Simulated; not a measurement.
For Pa in [Rn] 5f2 6d1 7s2, the spin moment of the 5f shell is fixed at a series of values. All numbers are computed, not measured: non-relativistic Kohn-Sham, BLYP, spin-polarised, spherical densities, point nucleus (the in-house radial solver). Wanted, and plotted below: the energy and the exchange splitting.

The energy falls with the moment, to −0.558 eV at M = 2 μB, the largest moment run, in line with Hund's first rule (at fractional spins the functional's fractional-spin error adds to the fall). A fit E = −I M²/4 gives an exchange integral I of about 0.56 eV, and the exchange splitting grows nearly in proportion to M, to 1.11 eV (0.56 eV per μB).

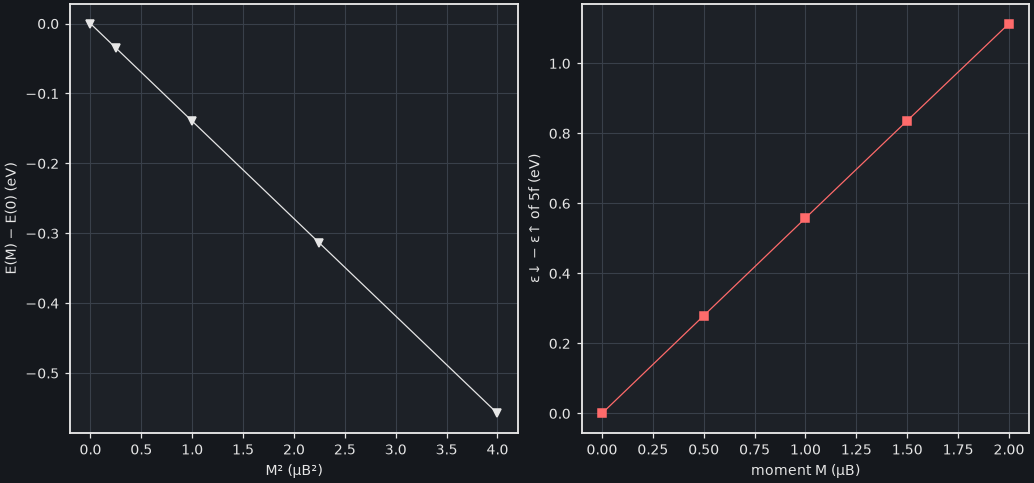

Timing: 5 timed runs behind this needed 0.2 to 0.27 s of wall time each (median 0.21 s), on one thread (processor not recorded).
